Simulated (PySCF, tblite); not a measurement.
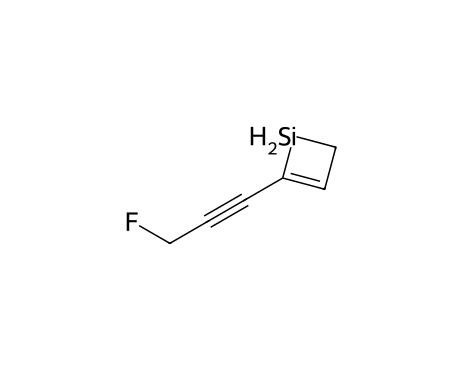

2D structure.

**Write the SMILES.**

FCC#CC1=CC[SiH2]1

**What is the molecular formula?**

C6H7FSi.

**An optimisation with GFN2-xTB gave a structure of which point group?**

Cs.

The parts below concern this one geometry. Atoms keep their numbers from picture to picture. The computed structure is the end point of a GFN2-xTB optimisation. A GFN2-xTB frequency run at this geometry shows a minimum.

Geometry

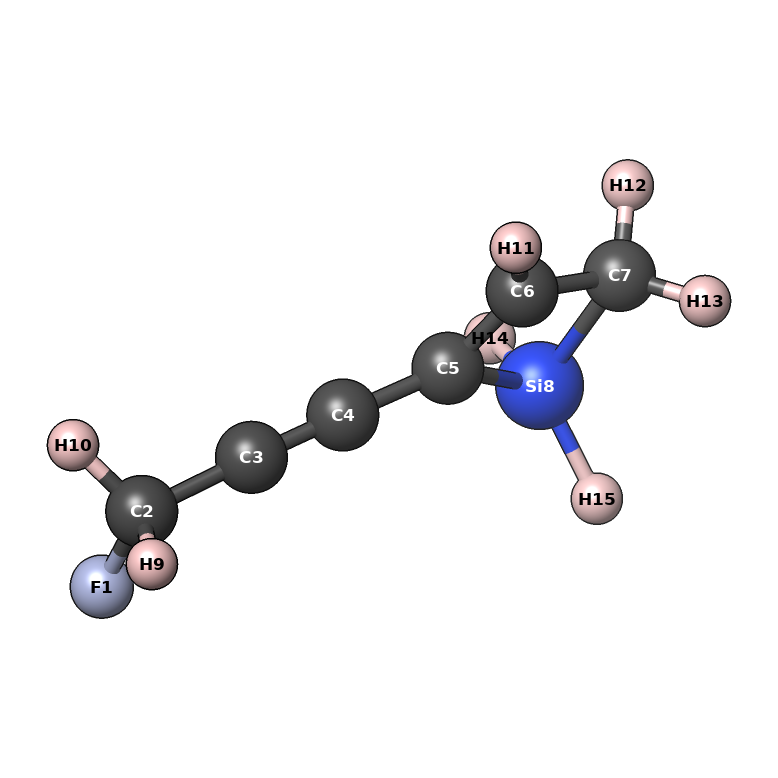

Atoms carry their numbers in the input. A GFN2-xTB frequency run at this geometry shows a minimum.

What are the angles F1–C2–C3, C2–C3–C4, C3–C2–H9, C4–C5–Si8, C5–C6–C7, C5–Si8–C7, C5–Si8–H14, C6–C5–Si8, C6–C7–Si8, C6–C7–H12, C7–Si8–H14, Si8–C7–H12?

```tsv
angle	degrees
F1–C2–C3	111.3
C2–C3–C4	177.0
C3–C2–H9	111.1
C4–C5–Si8	135.3
C5–C6–C7	105.5
C5–Si8–C7	72.5
C5–Si8–H14	116.7
C6–C5–Si8	93.9
C6–C7–Si8	88.1
C6–C7–H12	113.0
C7–Si8–H14	116.4
Si8–C7–H12	117.4
```

Charges

The questions are on Hirshfeld charges. A GFN2-xTB frequency run at this geometry shows a minimum. Properties computed with PBE0/pcSseg-1, gas phase (PySCF 2.14.0).

**Which atom carries the highest charge (most positive or least negative)?**

Si8 (0.36 e).

**And the lowest?**

C7 (−0.16 e).

Give the Hirshfeld charges atom by atom.

```csv
atom,value (e)
F1,−0.13
C2,0.04
C3,−0.06
C4,−0.05
C5,−0.09
C6,−0.02
C7,−0.16
Si8,0.36
H9,0.06
H10,0.06
H11,0.06
H12,0.04
H13,0.04
H14,−0.07
H15,−0.07
```

Polarisability

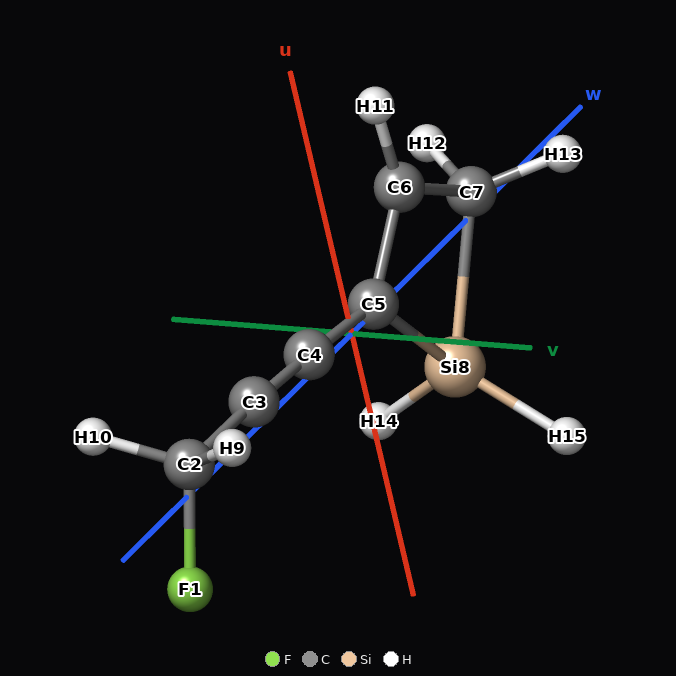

The lines u, v and w are the principal axes of the static dipole polarisability. A GFN2-xTB frequency run at this geometry shows a minimum. Level of theory: CAM-B3LYP/def2-SVPD (PySCF 2.14.0).

**Along which axis is the molecule most polarisable, and along which least?**

Most along w (nearly parallel to the C2–C3 bond), least along v.

**Give the three principal values.**

u 90.2, v 67.9, w 147.2 bohr³; mean 101.7, anisotropy 70.9 bohr³.

Electronic properties

A GFN2-xTB frequency run at this geometry shows a minimum. Properties computed with CAM-B3LYP/def2-SVPD, gas phase (PySCF 2.14.0). Excitations: vertical, linear response.

**Estimate the lowest vertical singlet excitation.**

5.24 eV.

**What is the HOMO–LUMO gap?**

8.23 eV.

**Give the brightest of the 8 lowest singlets at this level.**

6.81 eV.

**Give the HOMO energy (Kohn–Sham orbital) at this level.**

−8.07 eV.

NMR shielding

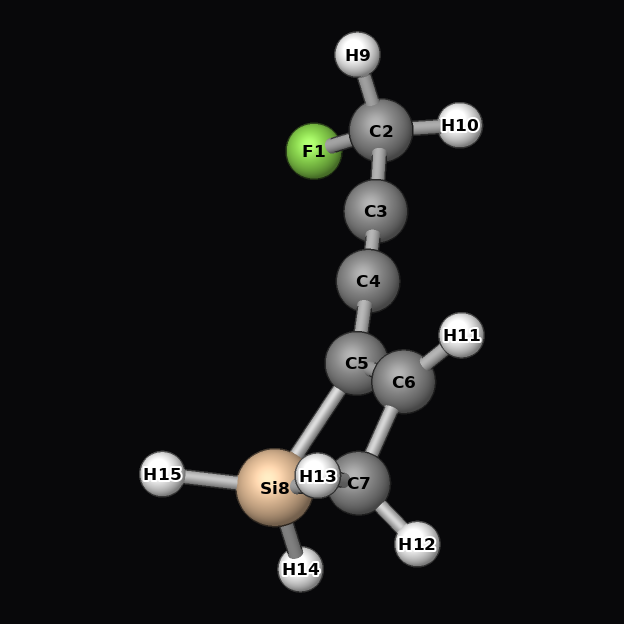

A GFN2-xTB frequency run at this geometry shows a minimum. Properties computed with GIAO PBE0/pcSseg-1 NMR shielding, non-relativistic, gas phase (PySCF 2.14.0). Principal shieldings σ11 ≤ σ22 ≤ σ33, span Ω = σ33 − σ11, skew κ = 3(σiso − σ22)/Ω.

Give the shielding tensors of the C atoms.

```csv
atom,σ11,σ22,σ33,σiso,Ω,κ
C2,81.2,88.6,167.3,112.4,86.0,0.83
C3,27.4,29.5,214.1,90.3,186.6,0.98
C4,2.6,15.4,254.3,90.7,251.8,0.90
C5,−41.6,52.2,148.4,53.0,190.0,0.01
C6,−92.2,22.8,140.9,23.8,233.1,0.01
C7,149.4,167.7,186.0,167.7,36.6,0.00
```

Shieldings and span in ppm.

The geometry is semi-empirical. Around Si such bond lengths and angles can be off by a tenth of an ångström or more and by several degrees, and values that hang on the shape move with them.

Wall time of the runs with 15 atoms in the input: PBE0/pcSseg-1 NMR shielding in PySCF, 55 s; TDDFT CAM-B3LYP/def2-SVPD in PySCF, 91 s. They ran on one thread of Arm Neoverse N1. The hosts were shared with other jobs.
